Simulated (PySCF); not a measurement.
## Electronic structure of C₄H₇B (BMe2(CCH)) in real space

The calculation's input:

```
{"job": {"kind": "nmr", "xc": "PBE0", "basis": "pcSseg-1"}, "charge": 0, "multiplicity": 1}
B      0.046669     0.054316     0.002886
C      1.615481     0.018969    -0.036967
H      1.937992    -0.060580     1.020290
H      2.066607     0.941385    -0.432320
H      2.033348    -0.859089    -0.550272
C     -0.748668     1.407443     0.021927
H     -0.985613     1.632208    -1.036931
H     -0.159170     2.257613     0.396910
H     -1.713834     1.354506     0.546219
C     -0.729943    -1.268016     0.025534
C     -1.349952    -2.318064     0.040134
H     -1.897437    -3.243430     0.053580
```

Launched as:

```sh
OMP_NUM_THREADS=1 python probes_run.py task.json out
```

Geometry: PBE0-D3(BJ)/def2-SVP.

These are results of PBE0/pcSseg-1, SCF density, gas phase, non-relativistic in PySCF, not measurements.

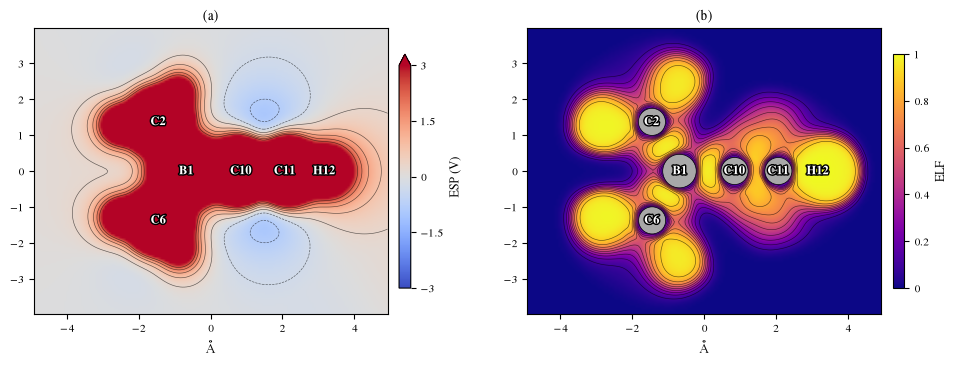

Figure 1. (a) electrostatic potential; (b) ELF on the plane of atoms C6, B1 and C10. Grey discs cover the atomic cores in the ELF map.

Read the bonding off the picture.

The section cuts through B, C and H sites.
C–C (1.22 Å): the ELF peaks at about 0.85 between the atoms; a short, multiple covalent bond.
C–B (1.53 Å): the ELF peaks at about 1 between the atoms: localised, covalent bonding.
C–H (1.08 Å): the ELF climbs to about 1 towards the hydrogen, as it does in any bond to H; a covalent bond by its length.
In this plane, outside the dense part of the molecule, the potential is most negative (−1.0 V) near C11.

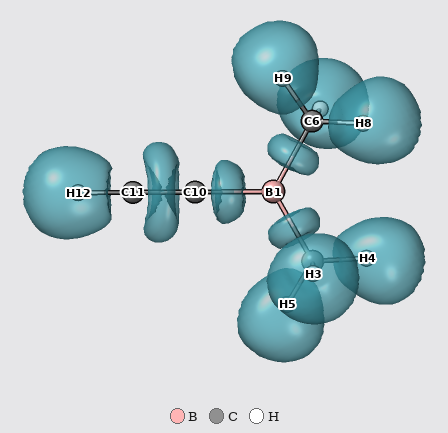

Figure 2. Isosurface of the ELF at 0.8 (cyan), seen across its widest extent. Core shells and regions of very low density are left out.

Identify the bonds, lone pairs and shells in this picture.

At this value the surface marks out three regions between bonded B–C atoms (shared pairs), one region between bonded C–C atoms (shared pairs) and seven regions around hydrogen nuclei.

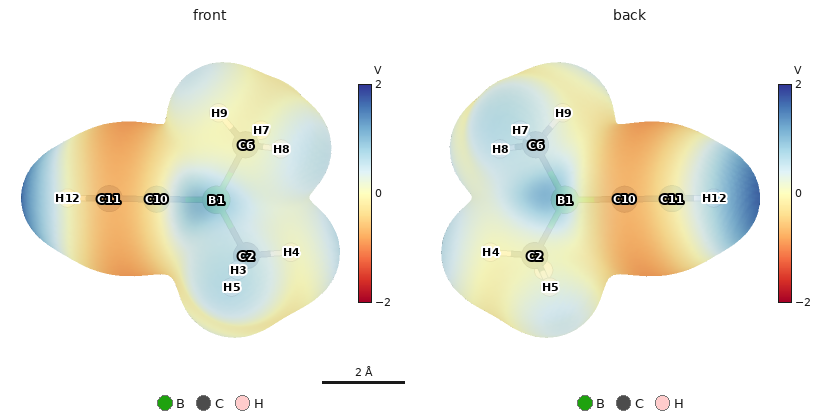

Figure 3. The molecular electrostatic potential painted on the density surface at 0.002 e/bohr³, seen from the front and from behind; red is negative and blue positive.

Which sites attract a positive test charge, and which a negative one?

A positive charge is drawn to the negative regions and a negative charge to the positive ones. The most negative region (about −0.9 V, or −21 kcal/mol for a unit charge) lies over C10 and C11, the most positive (about +1.6 V, or +37 kcal/mol for a unit charge) over H12.

How polar is the molecule by this calculation?

Its dipole moment is 0.07 D.

Run time: the PBE0/pcSseg-1 NMR shielding run behind this (12 atoms in its input) took 11 s of wall time on one thread of Arm Neoverse V2, with a peak memory of 0.54 GiB. The host was shared with other jobs, which can slow a run.
